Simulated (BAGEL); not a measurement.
**BrF (bromine fluoride): B3LYP/6-31G(d) (density fitting with qzvpp-jkfit, spherical functions)**

What is the energy change on altering one bond length of BrF (bromine fluoride) at B3LYP/6-31G* (density fitting with qzvpp-jkfit, spherical functions)? 

Program for the calculation: BAGEL 1.2.2.

14 further runs of the same task are left out: 8 that didn't finish, 6 set aside as unsound or not needed.

### 1 The system as given

BrF: 2 atoms, total charge 0, spin state singlet. SMILES: `FBr`. The shape is that of a GFN2-xTB optimisation.

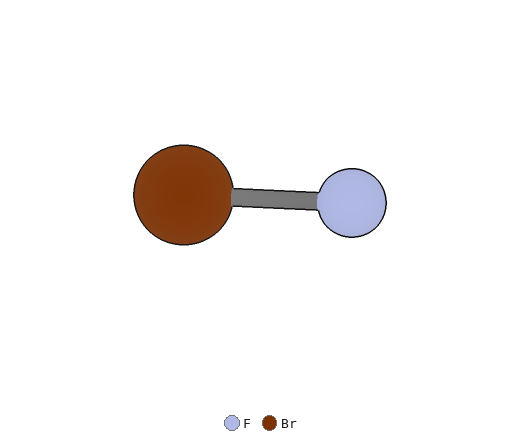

Viewed from a chosen angle; fluorine light blue, bromine brown.

### 2 A single-point energy at B3LYP/6-31G(d) (density fitting with qzvpp-jkfit, spherical functions)

The input, dft.json:

```json
{ "bagel" : [

{
  "title" : "molecule",
  "basis" : "6-31gs.json",
  "df_basis" : "qzvpp-jkfit",
  "angstrom" : "true",
  "geometry" : [
    { "atom" : "F", "xyz" : [    0.000000,    0.000000,    0.000000 ] },
    { "atom" : "Br", "xyz" : [    0.000000,    0.000000,    1.799940 ] }
  ]
},
{
  "title" : "ks",
  "xc_func" : "b3lyp"
},
{
  "title" : "print",
  "file" : "orbitals.molden",
  "orbitals" : "true"
}

]}
```

The basis set 6-31G* is read from a file made from the Basis Set Exchange's data (not shown).

On the command line:

```
$ BAGEL_NUM_THREADS=1 BAGEL dft.json > dft.out
```

The program printed:

```text
* using 1 threads per process

  ===============================================================
  ===============================================================

  *** Geometry ***

  { "atom" : "F", "xyz" : [      0.000000,      0.000000,      0.000000 ] },
  { "atom" : "Br", "xyz" : [      0.000000,      0.000000,      3.401394 ] },

  Number of auxiliary basis functions:      343

  Since a DF basis is specified, we compute 2- and 3-index integrals:
    o Being stored without compression. Storage requirement is 0.006 GB

  Number of basis functions:       46
  Number of electrons      :       44

    * METHOD: MOLECULE                             0.08

  *** Kohn-Sham DFT ***

    * Removing 1591 points whose weight is below 1.00e-10
    * Grid points: 28221

  === Nuclear Repulsion ===
    92.6090988372

       - DIIS with orbital gradients will be used.

  === KS iteration (b3lyp / 6-31gs.json) ===
      0      -2577.09236891          0.19484555           0.06
      1      -2322.57605512          0.53634264           0.05
      2      -2580.81367947          0.24438727           0.05
      3      -2633.16020708          0.60228385           0.05
      4      -2661.27398989          0.32586524           0.05
      5      -2667.94346739          0.20474081           0.05
      6      -2673.55564038          0.02475959           0.05
      7      -2673.61688850          0.01339616           0.05
      8      -2673.63712580          0.00330827           0.05
      9      -2673.63916529          0.00054424           0.05
     10      -2673.63920785          0.00015105           0.05
     11      -2673.63921158          0.00000627           0.05
     12      -2673.63921159          0.00000098           0.05
     13      -2673.63921159          0.00000011           0.05
     14      -2673.63921159          0.00000004           0.05
     15      -2673.63921159          0.00000001           0.05
     16      -2673.63921159          0.00000000           0.05
    * SCF iteration converged.

    * Permanent dipole moment:
           (   -0.000000,    -0.000000,    -0.568665) a.u.

    * METHOD: KS                                   0.87

    * METHOD: PRINT                                0.00

  ===============================================================
```

Run time: 1.1 s. Hardware: 1 thread of Arm Neoverse V2, shared host; peak memory 0.11 GiB.

### 3 The distorted shape at the same level

The input, input.json:

```json
{ "bagel" : [

{
  "title" : "molecule",
  "basis" : "6-31gs.json",
  "df_basis" : "qzvpp-jkfit",
  "angstrom" : "true",
  "geometry" : [
    { "atom" : "F", "xyz" : [       0.000000,       0.000000,      -0.899960 ] },
    { "atom" : "Br", "xyz" : [       0.000000,       0.000000,       1.799940 ] }
  ]
},

{ "title" : "ks", "xc_func" : "b3lyp" },

{ "title" : "print", "file" : "orbitals.molden", "orbitals" : "true" }

]}
```

The basis set 6-31G* is read from a file made from the Basis Set Exchange's data (not shown).

On the command line:

```
$ BAGEL_NUM_THREADS=1 BAGEL input.json > input.out
```

The program printed:

```text
* using 1 threads per process

  ===============================================================
  ===============================================================

  *** Geometry ***

  { "atom" : "F", "xyz" : [      0.000000,      0.000000,     -1.700678 ] },
  { "atom" : "Br", "xyz" : [      0.000000,      0.000000,      3.401394 ] },

  Number of auxiliary basis functions:      343

  Since a DF basis is specified, we compute 2- and 3-index integrals:
    o Being stored without compression. Storage requirement is 0.006 GB

  Number of basis functions:       46
  Number of electrons      :       44

    * METHOD: MOLECULE                             0.08

  *** Kohn-Sham DFT ***

    * Removing 1099 points whose weight is below 1.00e-10
    * Grid points: 28713

  === Nuclear Repulsion ===
    61.7396278977

       - DIIS with orbital gradients will be used.

  === KS iteration (b3lyp / 6-31gs.json) ===
      0      -2573.40492104          0.18548590           0.06
      1      -2286.80224890          0.52493611           0.05
      2      -2576.97126154          0.23450312           0.05
      3      -2507.39262878          0.51437060           0.05
      4      -2664.58932579          0.23896161           0.05
      5      -2670.81699680          0.11720426           0.05
      6      -2663.06386115          0.11772005           0.05
      7      -2672.26200467          0.05970690           0.05
      8      -2673.13867120          0.02287721           0.05
      9      -2672.63966876          0.03569475           0.05
     10      -2672.77959707          0.02994271           0.05
     11      -2672.93135489          0.02708232           0.05
     12      -2673.45250489          0.01779428           0.05
     13      -2673.24468753          0.02701112           0.05
     14      -2673.09568625          0.03341983           0.05
     15      -2673.26694601          0.02794758           0.05
     16      -2673.24598408          0.02904107           0.05
     17      -2673.28863447          0.02728035           0.05
     18      -2673.00582605          0.03658963           0.05
     19      -2673.53027627          0.00469892           0.05
     20      -2673.52203142          0.00739756           0.05
     21      -2673.52301735          0.00715952           0.05
     22      -2673.51842691          0.00845553           0.05
     23      -2673.53472728          0.00063015           0.05
     24      -2673.53475705          0.00043631           0.05
     25      -2673.53479748          0.00011311           0.05
     26      -2673.53480034          0.00001063           0.05
     27      -2673.53480036          0.00000561           0.05
     28      -2673.53480036          0.00000025           0.05
     29      -2673.53480036          0.00000001           0.05
     30      -2673.53480036          0.00000001           0.05
    * SCF iteration converged.

    * Permanent dipole moment:
           (    0.000000,    -0.000000,    -0.935904) a.u.

    * METHOD: KS                                   1.53

    * METHOD: PRINT                                0.00

  ===============================================================
```

Run time: 1.8 s. Hardware: 1 thread of Arm Neoverse V2, shared host; peak memory 0.11 GiB.

### 4 What came out

Level: B3LYP/6-31G* (density fitting with qzvpp-jkfit, spherical functions).

| quantity | value |
| --- | --- |
| first shape: total energy | -2673.63921 Eh |
| first shape: dipole moment | 1.45 D |
| first shape: HOMO energy | -8.41 eV |
| first shape: LUMO energy | -3.67 eV |
| first shape: HOMO–LUMO gap | 4.73 eV |
| distorted shape: total energy | -2673.53480 Eh |
| distorted shape: dipole moment | 2.38 D |
| distorted shape: HOMO energy | -9.49 eV |
| distorted shape: LUMO energy | -7.73 eV |
| distorted shape: HOMO–LUMO gap | 1.76 eV |
| energy change with the F1–Br2 bond stretched from 1.800 to 2.700 Å | 2.841 eV |

In words: One bond (distorted shape) is far stretched, which a spin-restricted single reference describes badly; a broken-symmetry solution may lie lower. With the F1–Br2 bond stretched from 1.800 to 2.700 Å the energy rises by 2.84 eV (66 kcal/mol). The first shape isn't relaxed at this level, so the change isn't measured from a minimum. A restricted reference can't describe the breaking bond well at this length.
